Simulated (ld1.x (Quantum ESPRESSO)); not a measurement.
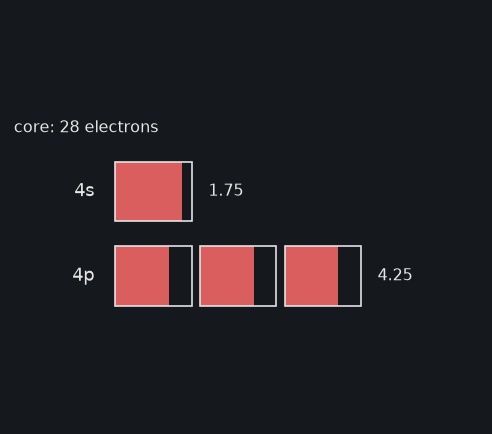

The valence shells of the reference configuration: a box for each of the 2l + 1 orbitals, shaded by the share of the shell that is filled, with the electron count at the right.

**Pseudopotential generation for Se (part 1 of 2)**

System: selenium (Se, Z = 34), core [Ar] 3d10, reference valence 4s1.75 4p4.25, valence charge 6.
Method: TM potential, PBE, scalar-relativistic, made with ld1.x (Quantum ESPRESSO) 7.5.

**Input**
```
 &input
   title='Se', zed=34., rel=1, dft='PBE', iswitch=3,
   config='[Ar] 3d10 4s1.75 4p4.25 4d-2',
   nld=3, rlderiv=1.70, eminld=-3.0, emaxld=5.0, deld=0.02
 /
 &inputp
   pseudotype=2, tm=.true., lloc=-1, rcloc=1.35,
   nlcc=.true.,
   file_pseudopw='Se.UPF', file_wfcaegen='ae.wfc', file_wfcncgen='nc.wfc', file_beta='beta', file_chi='chi'
 /
3
4S  1  0   1.75   0.00  1.40  1.40  0.0
4P  2  1   4.25   0.00  1.55  1.55  0.0
4D  3  2  -2.00  -0.10  1.45  1.45  0.0
 &test
   configts(1)='4s1.75 4p4.25'
 /
```

**Input of the test run**
```
 &input
   title='Se', zed=34., rel=1, dft='PBE', iswitch=2,
   config='[Ar] 3d10 4s1.75 4p4.25 4d-2'
 /
 &test
   file_pseudo='Se.UPF', nconf=8,
   configts(1)='4s1.75 4p4.25',
   configts(2)='4s2 4p4',
   configts(3)='4s2 4p3',
   configts(4)='4s2 4p2',
   configts(5)='4s1 4p4',
   configts(6)='4s2 4p3.5',
   configts(7)='4s2 4p1',
   configts(8)='4s2 4p0'
 /
```

Hardware: 1 CPU thread, shared host.

Run as:
```bash
ld1.x < Se.in > Se.out
```

**Output**
```
     Program LD1 v.7.5
     --------------------------- All-electron run ----------------------------

     Se
     scalar relativistic calculation

     atomic number is 34.00
     dft =PBE   lsd =0 sic =0 latt =0  beta=0.20 tr2=1.0E-14
     Exchange-correlation= PBE
                           (   1   4   3   4   0   0   0)
     mesh =1211 r(mesh) =  99.34906 a.u. xmin = -7.00 dx = 0.01250
     1 Ry =  13.60569312 eV, c = 137.03599908

     n l     nl                  e(Ry)          e(Ha)          e(eV)
     1 0     1S 1( 2.00)      -919.1419      -459.5710    -12505.5629
     2 0     2S 1( 2.00)      -118.1571       -59.0786     -1607.6096
     2 1     2P 1( 6.00)      -103.9288       -51.9644     -1414.0231
     3 0     3S 1( 2.00)       -15.7235        -7.8618      -213.9295
     3 1     3P 1( 6.00)       -11.2743        -5.6371      -153.3944
     3 2     3D 1(10.00)        -3.9344        -1.9672       -53.5304
     4 0     4S 1( 1.75)        -1.2862        -0.6431       -17.4993
     4 1     4P 1( 4.25)        -0.4902        -0.2451        -6.6693

     final scf error:  4.9E-15 reached in  35 iterations

     Etot =   -4859.732426 Ry,   -2429.866213 Ha,  -66120.028050 eV

     Ekin =    4959.000136 Ry,    2479.500068 Ha,   67470.634045 eV
     Encl =  -11714.832751 Ry,   -5857.416375 Ha, -159388.419395 eV
     Eh   =    2071.677583 Ry,    1035.838792 Ha,   28186.609446 eV
     Exc  =    -175.577394 Ry,     -87.788697 Ha,   -2388.852146 eV

     normalization and overlap integrals

     s(1S/1S) =  1.000000  <r> =   0.0441  <r2> =    0.0026  r(max) =   0.0287
     s(2S/2S) =  1.000000  <r> =   0.1959  <r2> =    0.0453  r(max) =   0.1651
     s(2P/2P) =  1.000000  <r> =   0.1711  <r2> =    0.0359  r(max) =   0.1318
     s(3S/3S) =  1.000000  <r> =   0.5740  <r2> =    0.3794  r(max) =   0.5021
     s(3P/3P) =  1.000000  <r> =   0.5895  <r2> =    0.4078  r(max) =   0.5021
     s(3D/3D) =  1.000000  <r> =   0.6303  <r2> =    0.4972  r(max) =   0.4544
     s(4S/4S) =  1.000000  <r> =   1.7910  <r2> =    3.6884  r(max) =   1.5085
     s(4P/4P) =  1.000000  <r> =   2.2894  <r2> =    6.2006  r(max) =   1.7970

     ------------------------ End of All-electron run ------------------------

     --------------------- Generating NC pseudopotential ---------------------

      Generating local potential from pseudized AE potential:
      Matching radius rcloc =   1.3500

      Local pseudo, rcloc= 1.348 Estimated cut-off energy=    13.44 Ry

      Computing core charge for nlcc:

       r > 1.15 : true rho core
       r < 1.15 : rho core = a sin(br)/r    a=   7.42  b=   2.35

      Integrated core pseudo-charge :   4.71

      Wfc   4S  rcut= 1.417  Using Troullier-Martins method

      Wfc   4P  rcut= 1.566  Using Troullier-Martins method

      Wfc   4D  rcut= 1.453  Using Troullier-Martins method

     ------------------- End of pseudopotential generation -------------------

     --------------------------- All-electron run ----------------------------

     Se
     scalar relativistic calculation

     atomic number is 34.00
     dft =PBE   lsd =0 sic =0 latt =0  beta=0.20 tr2=1.0E-14
     Exchange-correlation= PBE
                           (   1   4   3   4   0   0   0)
     mesh =1211 r(mesh) =  99.34906 a.u. xmin = -7.00 dx = 0.01250
     1 Ry =  13.60569312 eV, c = 137.03599908

     n l     nl                  e(Ry)          e(Ha)          e(eV)
     1 0     1S 1( 2.00)      -919.1419      -459.5710    -12505.5629
     2 0     2S 1( 2.00)      -118.1571       -59.0786     -1607.6096
     2 1     2P 1( 6.00)      -103.9288       -51.9644     -1414.0231
     3 0     3S 1( 2.00)       -15.7235        -7.8618      -213.9295
     3 1     3P 1( 6.00)       -11.2743        -5.6371      -153.3944
     3 2     3D 1(10.00)        -3.9344        -1.9672       -53.5304
     4 0     4S 1( 1.75)        -1.2862        -0.6431       -17.4993
     4 1     4P 1( 4.25)        -0.4902        -0.2451        -6.6693

     final scf error:  4.9E-15 reached in  35 iterations

     Etot =   -4859.732426 Ry,   -2429.866213 Ha,  -66120.028050 eV

     Ekin =    4959.000136 Ry,    2479.500068 Ha,   67470.634045 eV
     Encl =  -11714.832751 Ry,   -5857.416375 Ha, -159388.419395 eV
     Eh   =    2071.677583 Ry,    1035.838792 Ha,   28186.609446 eV
     Exc  =    -175.577394 Ry,     -87.788697 Ha,   -2388.852146 eV

     normalization and overlap integrals

     s(1S/1S) =  1.000000  <r> =   0.0441  <r2> =    0.0026  r(max) =   0.0287
     s(2S/2S) =  1.000000  <r> =   0.1959  <r2> =    0.0453  r(max) =   0.1651
     s(2P/2P) =  1.000000  <r> =   0.1711  <r2> =    0.0359  r(max) =   0.1318
     s(3S/3S) =  1.000000  <r> =   0.5740  <r2> =    0.3794  r(max) =   0.5021
     s(3P/3P) =  1.000000  <r> =   0.5895  <r2> =    0.4078  r(max) =   0.5021
     s(3D/3D) =  1.000000  <r> =   0.6303  <r2> =    0.4972  r(max) =   0.4544
     s(4S/4S) =  1.000000  <r> =   1.7910  <r2> =    3.6884  r(max) =   1.5085
     s(4P/4P) =  1.000000  <r> =   2.2894  <r2> =    6.2006  r(max) =   1.7970

     ------------------------ End of All-electron run ------------------------

     Computing logarithmic derivative in   1.69878
     Computing logarithmic derivative in   1.69878
     Computing the partial wave expansion
     R is outside the sphere for l=    0 j= 0.00
     R is outside the sphere for l=    1 j= 0.00
     R is outside the sphere for l=    2 j= 0.00

     ---------------------- Testing the pseudopotential ----------------------

     Se
     scalar relativistic calculation

     atomic number is 34.00   valence charge is  6.00
     dft =PBE   lsd =0 sic =0 latt =0  beta=0.20 tr2=1.0E-14
     mesh =1211 r(mesh) =  99.34906 xmin = -7.00 dx = 0.01250

     n l     nl             e AE (Ry)        e PS (Ry)    De AE-PS (Ry)
     1 0     4S   1( 1.75)       -1.28617       -1.28618        0.00001
     2 1     4P   1( 4.25)       -0.49019       -0.49018       -0.00000

     eps = 2.8E-16  iter =  4

     Etot =   -4859.732426 Ry,   -2429.866213 Ha,  -66120.028050 eV
     Etotps =   -25.073479 Ry,     -12.536740 Ha,    -341.142067 eV

     Ekin =       6.213442 Ry,       3.106721 Ha,      84.538186 eV
     Encl =     -39.451186 Ry,     -19.725593 Ha,    -536.760735 eV
     Ehrt =      15.219139 Ry,       7.609569 Ha,     207.066931 eV
     Ecxc =     -11.011254 Ry,      -5.505627 Ha,    -149.815745 eV
     (Ecc =      -6.432631 Ry,      -3.216315 Ha,     -87.520400 eV)
     Epseu=       3.956380 Ry,       1.978190 Ha,      53.829296 eV

     ---------------------- End of pseudopotential test ----------------------
```

**Output of the test run (extracts)**
```
     ---------------------- Testing the pseudopotential ----------------------

     Se
     scalar relativistic calculation

     atomic number is 34.00   valence charge is  6.00
     dft =PBE   lsd =0 sic =0 latt =0  beta=0.20 tr2=1.0E-14
     mesh =1211 r(mesh) =  99.34906 xmin = -7.00 dx = 0.01250

     n l     nl             e AE (Ry)        e PS (Ry)    De AE-PS (Ry)
     1 0     4S   1( 1.75)       -1.28617       -1.28618        0.00001
     2 1     4P   1( 4.25)       -0.49019       -0.49018       -0.00000

     eps = 1.4E-15  iter =  4

     Etot =   -4859.732426 Ry,   -2429.866213 Ha,  -66120.028050 eV
     Etotps =   -25.073479 Ry,     -12.536740 Ha,    -341.142067 eV

     Ekin =       6.213442 Ry,       3.106721 Ha,      84.538185 eV
     Encl =     -39.451186 Ry,     -19.725593 Ha,    -536.760731 eV
     Ehrt =      15.219139 Ry,       7.609569 Ha,     207.066929 eV
     Ecxc =     -11.011254 Ry,      -5.505627 Ha,    -149.815745 eV
     (Ecc =      -6.432631 Ry,      -3.216315 Ha,     -87.520400 eV)
     Epseu=       3.956380 Ry,       1.978190 Ha,      53.829295 eV

     ---------------------- End of pseudopotential test ----------------------

     ---------------------- Testing the pseudopotential ----------------------

     Se
     scalar relativistic calculation

     atomic number is 34.00   valence charge is  6.00
     dft =PBE   lsd =0 sic =0 latt =0  beta=0.20 tr2=1.0E-14
     mesh =1211 r(mesh) =  99.34906 xmin = -7.00 dx = 0.01250

     n l     nl             e AE (Ry)        e PS (Ry)    De AE-PS (Ry)
     1 0     4S   1( 2.00)       -1.27058       -1.27053       -0.00005
     2 1     4P   1( 4.00)       -0.47858       -0.47863        0.00006

     eps = 7.3E-15  iter =  7

     Etot =   -4859.930912 Ry,   -2429.965456 Ha,  -66122.728588 eV
     Etotps =   -25.271968 Ry,     -12.635984 Ha,    -343.842645 eV
     dEtot_ae =      -0.198486 Ry
     dEtot_ps =      -0.198489 Ry,   Delta E=       0.000003 Ry

     Ekin =       6.090921 Ry,       3.045460 Ha,      82.871198 eV
     Encl =     -39.657168 Ry,     -19.828584 Ha,    -539.563263 eV
     Ehrt =      15.298051 Ry,       7.649026 Ha,     208.140594 eV
     Ecxc =     -11.041909 Ry,      -5.520954 Ha,    -150.232821 eV
     (Ecc =      -6.432631 Ry,      -3.216315 Ha,     -87.520400 eV)
     Epseu=       4.038137 Ry,       2.019068 Ha,      54.941648 eV

     ---------------------- End of pseudopotential test ----------------------

     ---------------------- Testing the pseudopotential ----------------------

     Se
     scalar relativistic calculation

     atomic number is 34.00   valence charge is  6.00
     dft =PBE   lsd =0 sic =0 latt =0  beta=0.20 tr2=1.0E-14
     mesh =1211 r(mesh) =  99.34906 xmin = -7.00 dx = 0.01250

     n l     nl             e AE (Ry)        e PS (Ry)    De AE-PS (Ry)
     1 0     4S   1( 2.00)       -1.97407       -1.97339       -0.00068
     2 1     4P   1( 3.00)       -1.13236       -1.13201       -0.00035

     eps = 5.1E-15  iter = 10

     Etot =   -4859.133820 Ry,   -2429.566910 Ha,  -66111.883602 eV
     Etotps =   -24.474883 Ry,     -12.237441 Ha,    -332.997741 eV
     dEtot_ae =       0.598606 Ry
     dEtot_ps =       0.598597 Ry,   Delta E=       0.000009 Ry

     Ekin =       5.569067 Ry,       2.784534 Ha,      75.771018 eV
     Encl =     -35.055767 Ry,     -17.527884 Ha,    -476.958009 eV
     Ehrt =      11.439389 Ry,       5.719694 Ha,     155.640815 eV
     Ecxc =     -10.462715 Ry,      -5.231358 Ha,    -142.352495 eV
     (Ecc =      -6.432631 Ry,      -3.216315 Ha,     -87.520400 eV)
     Epseu=       4.035144 Ry,       2.017572 Ha,      54.900930 eV

     ---------------------- End of pseudopotential test ----------------------

     ---------------------- Testing the pseudopotential ----------------------

     Se
     scalar relativistic calculation

     atomic number is 34.00   valence charge is  6.00
     dft =PBE   lsd =0 sic =0 latt =0  beta=0.20 tr2=1.0E-14
     mesh =1211 r(mesh) =  99.34906 xmin = -7.00 dx = 0.01250

     n l     nl             e AE (Ry)        e PS (Ry)    De AE-PS (Ry)
     1 0     4S   1( 2.00)       -2.76610       -2.76504       -0.00106
     2 1     4P   1( 2.00)       -1.87154       -1.87087       -0.00067

     eps = 4.4E-15  iter =  7

     Etot =   -4857.638255 Ry,   -2428.819128 Ha,  -66091.535400 eV
     Etotps =   -22.979631 Ry,     -11.489815 Ha,    -312.653801 eV
     dEtot_ae =       2.094171 Ry
     dEtot_ps =       2.093849 Ry,   Delta E=       0.000322 Ry

     Ekin =       4.720381 Ry,       2.360191 Ha,      64.224058 eV
     Encl =     -29.684880 Ry,     -14.842440 Ha,    -403.883366 eV
     Ehrt =       7.822694 Ry,       3.911347 Ha,     106.433174 eV
     Ecxc =      -9.792773 Ry,      -4.896387 Ha,    -133.237466 eV
     (Ecc =      -6.432631 Ry,      -3.216315 Ha,     -87.520400 eV)
     Epseu=       3.954947 Ry,       1.977474 Ha,      53.809800 eV

     ---------------------- End of pseudopotential test ----------------------

     ---------------------- Testing the pseudopotential ----------------------

     Se
     scalar relativistic calculation

     atomic number is 34.00   valence charge is  6.00
     dft =PBE   lsd =0 sic =0 latt =0  beta=0.20 tr2=1.0E-14
     mesh =1211 r(mesh) =  99.34906 xmin = -7.00 dx = 0.01250

     n l     nl             e AE (Ry)        e PS (Ry)    De AE-PS (Ry)
     1 0     4S   1( 1.00)       -2.03685       -2.03677       -0.00007
     2 1     4P   1( 4.00)       -1.18268       -1.18225       -0.00043

     eps = 9.0E-15  iter = 19

     Etot =   -4858.285861 Ry,   -2429.142930 Ha,  -66100.346523 eV
     Etotps =   -23.626878 Ry,     -11.813439 Ha,    -321.460056 eV
     dEtot_ae =       1.446566 Ry
     dEtot_ps =       1.446601 Ry,   Delta E=      -0.000036 Ry

     Ekin =       6.111177 Ry,       3.055589 Ha,      83.146805 eV
     Encl =     -34.220343 Ry,     -17.110172 Ha,    -465.591486 eV
     Ehrt =      11.162274 Ry,       5.581137 Ha,     151.870474 eV
     Ecxc =     -10.335930 Ry,      -5.167965 Ha,    -140.627497 eV
     (Ecc =      -6.432631 Ry,      -3.216315 Ha,     -87.520400 eV)
     Epseu=       3.655944 Ry,       1.827972 Ha,      49.741648 eV

     ---------------------- End of pseudopotential test ----------------------

     ---------------------- Testing the pseudopotential ----------------------

     Se
     scalar relativistic calculation

     atomic number is 34.00   valence charge is  6.00
     dft =PBE   lsd =0 sic =0 latt =0  beta=0.20 tr2=1.0E-14
     mesh =1211 r(mesh) =  99.34906 xmin = -7.00 dx = 0.01250

     n l     nl             e AE (Ry)        e PS (Ry)    De AE-PS (Ry)
     1 0     4S   1( 2.00)       -1.60936       -1.60901       -0.00035
     2 1     4P   1( 3.50)       -0.79310       -0.79298       -0.00012

     eps = 4.4E-15  iter =  9

     Etot =   -4859.614169 Ry,   -2429.807084 Ha,  -66118.419074 eV
     Etotps =   -24.955187 Ry,     -12.477594 Ha,    -339.532621 eV
     dEtot_ae =       0.118258 Ry
     dEtot_ps =       0.118292 Ry,   Delta E=      -0.000035 Ry

     Ekin =       5.871066 Ry,       2.935533 Ha,      79.879923 eV
     Encl =     -37.463968 Ry,     -18.731984 Ha,    -509.723255 eV
     Ehrt =      13.359579 Ry,       6.679790 Ha,     181.766337 eV
     Ecxc =     -10.766374 Ry,      -5.383187 Ha,    -146.483974 eV
     (Ecc =      -6.432631 Ry,      -3.216315 Ha,     -87.520400 eV)
     Epseu=       4.044509 Ry,       2.022255 Ha,      55.028349 eV

     ---------------------- End of pseudopotential test ----------------------
```

(Continued in part 2.) Outcome of the run: generated, with a ghost state.

Run time: the run behind this took 1.5 s of wall time on one thread (processor not recorded).
